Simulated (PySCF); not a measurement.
**Excited-state calculation, with input and output: C$_{5}$H$_{10}$OSe**

- system: C$_{5}$H$_{10}$OSe
- method: TDDFT mPW1PW91/6-31G*, vertical, IEF-PCM dimethylsulfoxide (non-equilibrium linear response), core orbitals frozen in the response (PySCF 2.14.0)

The geometry comes from this level: GFN2-xTB. It belongs to a series of runs on one base structure; here: solvent dimethylsulfoxide; mPW1PW91/6-31G*; 12 states; grid level 1; level_shift 0.2.

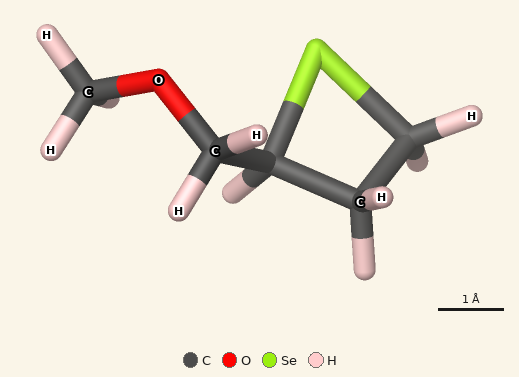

**Figure 1.** The structure as given in the input (stick view, seen at a tilt). Bond lengths as drawn: C–C 1.52 to 1.53 Å, C–H 1.09 to 1.10 Å, C–O 1.41 Å and C–Se 1.99 to 2.00 Å.

Summary:

| quantity | value |
| --- | --- |
| outcome | converged |
| total energy | −2673.115547 hartree |
| HOMO | −6.10 eV |
| LUMO | −0.21 eV |
| dipole moment | 4.10 D |
| mean polarisability | 102.22 a.u. |
| lowest singlet excitation | 4.16 eV |
| hardware | 1 CPU thread, shared host |
| wall time | 26 s |
| peak memory | 0.87 GiB |

Notes:

Settings chosen away from the usual ones: solvent dimethylsulfoxide; mPW1PW91/6-31G*; 12 states; grid level 1; level_shift 0.2. Spin–orbit coupling is left out, which matters for the heavy atoms.

Input file:
```
{"job": {"kind": "uv", "xc": "mPW1PW91", "basis": "6-31G*", "solvent": "dimethylsulfoxide", "nstates": 12, "ntriplets": 5, "tda": false, "grid": 1, "scf": {"level_shift": 0.2}}, "charge": 0, "multiplicity": 1}
C      2.657425     0.427816    -0.044555
O      1.635199     0.659173    -0.983858
C      0.626179    -0.319580    -1.011939
C     -0.278286    -0.234691     0.205601
C     -1.739605    -0.662056     0.064183
C     -2.391254     0.509440     0.798024
Se    -0.773095     1.656127     0.626290
H      3.107148    -0.561873    -0.189519
H      2.296531     0.511067     0.986205
H      3.407017     1.196906    -0.218587
H      0.050392    -0.100030    -1.915104
H      1.060106    -1.328491    -1.099050
H      0.192557    -0.672596     1.089071
H     -2.032830    -0.670373    -0.986271
H     -1.961810    -1.640564     0.492828
H     -3.274703     0.933972     0.327090
H     -2.587969     0.307786     1.849684
```

The first line tells a small driver script what to run in PySCF; the rest is the geometry in Å.

Command:
```bash
OMP_NUM_THREADS=1 python <driver script> task.json out
```

What the program printed:
```
final grid: 63136 points
cycle   1  E = -2673.0378933790  dE = -8.367e-02  |g| = 5.768e-01  |ddm| = 3.709e+00
cycle   2  E = -2673.0553418572  dE = -1.745e-02  |g| = 5.733e-01  |ddm| = 9.456e-01
cycle   3  E = -2673.1136096767  dE = -5.827e-02  |g| = 8.548e-02  |ddm| = 3.139e-01
cycle   4  E = -2673.1154248212  dE = -1.815e-03  |g| = 2.203e-02  |ddm| = 1.139e-01
cycle   5  E = -2673.1155366191  dE = -1.118e-04  |g| = 6.150e-03  |ddm| = 2.900e-02
cycle   6  E = -2673.1155454287  dE = -8.810e-06  |g| = 1.756e-03  |ddm| = 9.701e-03
cycle   7  E = -2673.1155466173  dE = -1.189e-06  |g| = 5.580e-04  |ddm| = 3.644e-03
cycle   8  E = -2673.1155468012  dE = -1.839e-07  |g| = 1.894e-04  |ddm| = 1.579e-03
cycle   9  E = -2673.1155468359  dE = -3.477e-08  |g| = 9.193e-05  |ddm| = 6.712e-04
cycle  10  E = -2673.1155468437  dE = -7.805e-09  |g| = 3.398e-05  |ddm| = 3.061e-04
cycle  11  E = -2673.1155468453  dE = -1.547e-09  |g| = 1.839e-05  |ddm| = 1.369e-04
cycle  12  E = -2673.1155468456  dE = -3.665e-10  |g| = 7.319e-06  |ddm| = 6.072e-05
level shift removed, Fock matrix diagonalised once more
converged SCF energy = -2673.1155468456

Static polarisability (au): isotropic 102.224, principal 84.499 108.891 113.280

Singlet excitations
state   eV       nm        f      main configurations
  1   4.1596    298.1   0.00025   H->L 1.00
  2   5.9409    208.7   0.01594   H-1->L 0.98
  3   6.2047    199.8   0.00088   H->L+1 0.99
  4   6.4099    193.4   0.11753   H-2->L 0.95
  5   7.2682    170.6   0.02373   H-3->L 0.84
  6   7.5217    164.8   0.00423   H-1->L+1 0.95
  7   7.6303    162.5   0.02052   H-4->L 0.96
  8   7.6415    162.3   0.04488   H->L+2 0.94
  9   8.1422    152.3   0.04917   H-2->L+1 0.46, H-5->L 0.44
 10   8.2018    151.2   0.01769   H->L+3 0.98
 11   8.3266    148.9   0.10268   H-5->L 0.49, H-2->L+1 0.22, H-6->L 0.15
 12   8.5509    145.0   0.05930   H-3->L+1 0.71, H-6->L 0.18

Triplet excitations (Tamm-Dancoff, eV): 3.6435 5.3195 5.4356 5.6636 5.9291
```

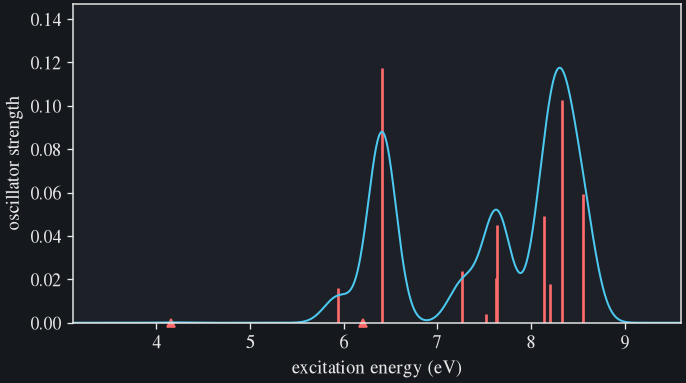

**Figure 2.** Computed excitations as sticks (degenerate states added up, dark ones marked on the axis), with a Gaussian envelope of 0.35 eV full width at half maximum, scaled to the tallest. Of the 12 states the lowest lies at 4.16 eV (f = 0.000); the strongest line is at 6.41 eV, or 193 nm (f = 0.118).

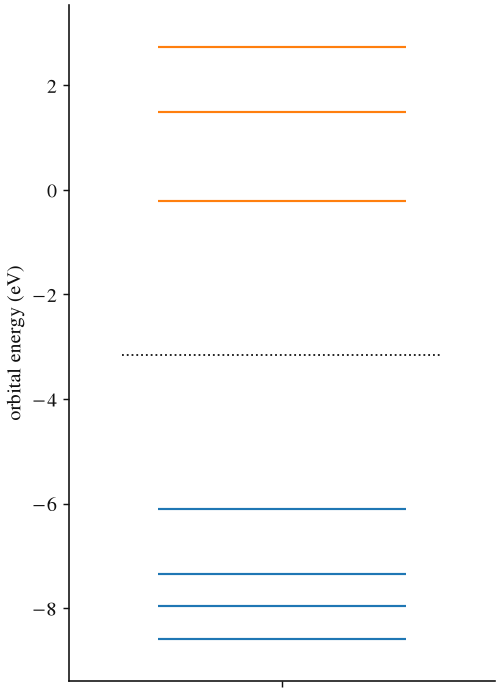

**Figure 3.** Orbital energies near the frontier; the dotted line parts filled from empty levels, and levels within 0.02 eV of each other stand side by side. Highest filled −6.10 eV, lowest empty −0.21 eV, 5.89 eV apart.

Hardware: one thread of Arm Neoverse V1. The machine was shared with other jobs.
